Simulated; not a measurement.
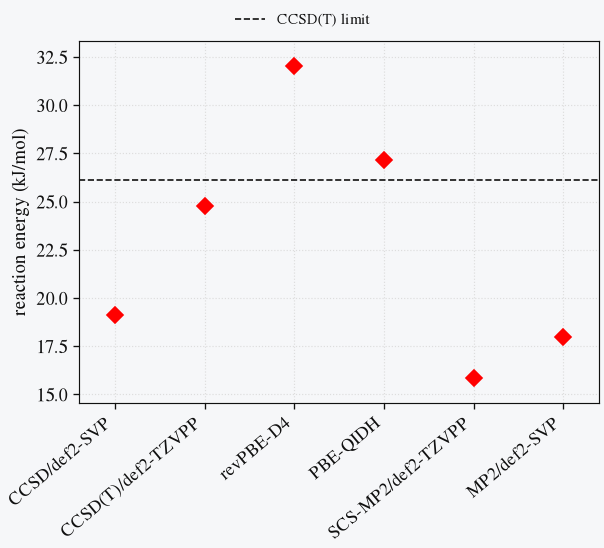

Electronic reaction energy of CH₇PSi (C[SiH2]P) + CH₅NSi (C1N[SiH2]1) → CH₆NPSi (PN1C[SiH2]1) + CH₆Si (C[SiH3]) (SMILES in brackets) at several levels (functionals in def2-TZVPP unless a basis is named), isolated molecules at PBE0-D4 triple-zeta geometries, minima by their frequencies, no zero-point or thermal terms. The line is frozen-core CCSD(T) at the basis limit (MP2 extrapolated from triple and quadruple zeta, plus CCSD(T) less MP2 in a smaller set). PBE-QIDH holds a correlation term that converges slowly with the basis, so part of the distance to the limit is basis error. No dispersion term is added to PBE-QIDH. The distance of CCSD/def2-SVP, CCSD(T)/def2-TZVPP, SCS-MP2/def2-TZVPP and MP2/def2-SVP to the limit includes basis error.

### Which level comes closest to the line (CCSD(T) limit), and which misses most?

Closest PBE-QIDH (27.1 kJ/mol), against 26.1 kJ/mol; farthest SCS-MP2/def2-TZVPP (15.9 kJ/mol).

### Give the values.

| level | kJ/mol | less CCSD(T) limit |
| --- | --- | --- |
| CCSD/def2-SVP | 19.1 | −7.0 |
| CCSD(T)/def2-TZVPP | 24.8 | −1.4 |
| revPBE-D4 | 32.0 | 5.9 |
| PBE-QIDH | 27.1 | 1.0 |
| SCS-MP2/def2-TZVPP | 15.9 | −10.3 |
| MP2/def2-SVP | 18.0 | −8.2 |
| CCSD(T) limit | 26.1 | 0.0 |
